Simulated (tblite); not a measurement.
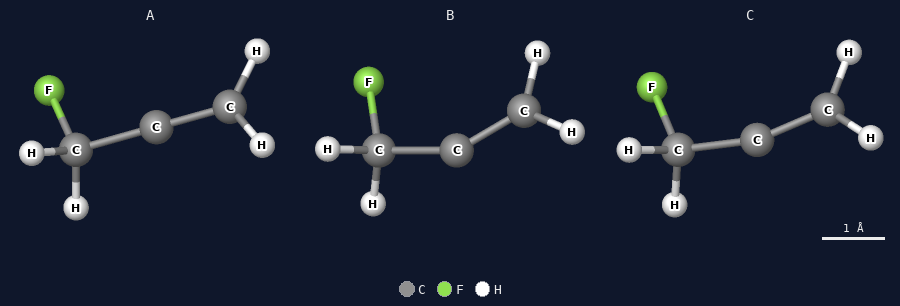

3 geometries from one relaxation of C$_{3}$H$_{4}$F (multiplicity 2), in shuffled order. The picture is a ball-and-stick view, seen at a tilt.

Computed with GFN2-xTB geometry optimisation, gas phase in tblite 0.8.0. 

### Order the frames from highest to lowest energy.

A, C, B. They are steps 0, 14, 31, at +19.6 kJ/mol, +6.21 kJ/mol relative to the last. After 31 geometry steps the energy has fallen by 19.6 kJ/mol. A C atom moves most after the best rigid fit: 0.46 Å. Largest moves by element: C 0.46 Å, H 0.36 Å, F 0.36 Å. Among the contacts that change: C–C 1.316 → 1.290 Å, C–F 1.376 → 1.402 Å, C–H 1.077 → 1.092 Å, C–H 1.087 → 1.080 Å. Bond angles that change, for instance: C–C–C 179.8° → 144.2°, H–C–H 119.8° → 114.2°, C–C–F 108.2° → 112.6°.

Run time: the GFN2-xTB geometry optimisation behind this (8 atoms in its input) took 0.06 s (wall time) on one thread of Arm Neoverse V2, with a peak memory of 0.18 GiB. The host was shared, so the time is rough.
